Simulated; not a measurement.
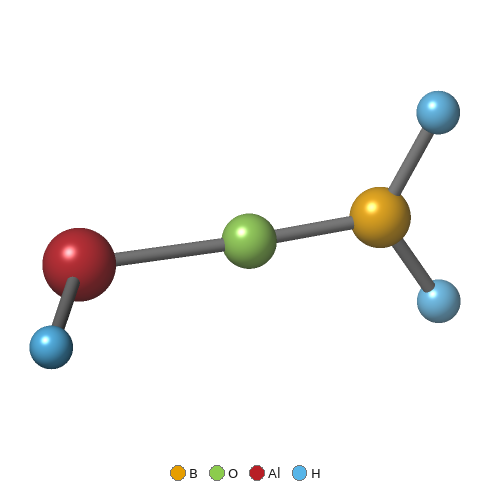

Figure made from data computed with an electronic-structure code.

State: neutral, doublet.

Q: What is the molecular formula?

A: AlBH3O, 6 atoms: 1 aluminium, 1 boron, 3 hydrogen and 1 oxygen.

Q: What is its SMILES?

A: B[O][AlH]

Q: How many sets of symmetry-equivalent atoms are there?

A: 5: 1 B, 1 O, 1 Al, 2 H, 1 H.

Q: Name some functional groups or characteristic bonds that it holds.

A: Among them: B–H bond.

Q: Count the bonded pairs by element.

A: 2 B–H, 1 B–O, 1 Al–O, 1 Al–H.

Time and hardware: the PBE0-D4/def2-TZVP relaxation behind this (6 atoms in its input) needed 29 s of wall time on 2 threads of Arm Neoverse V1. The host was shared, and the program was a development build.
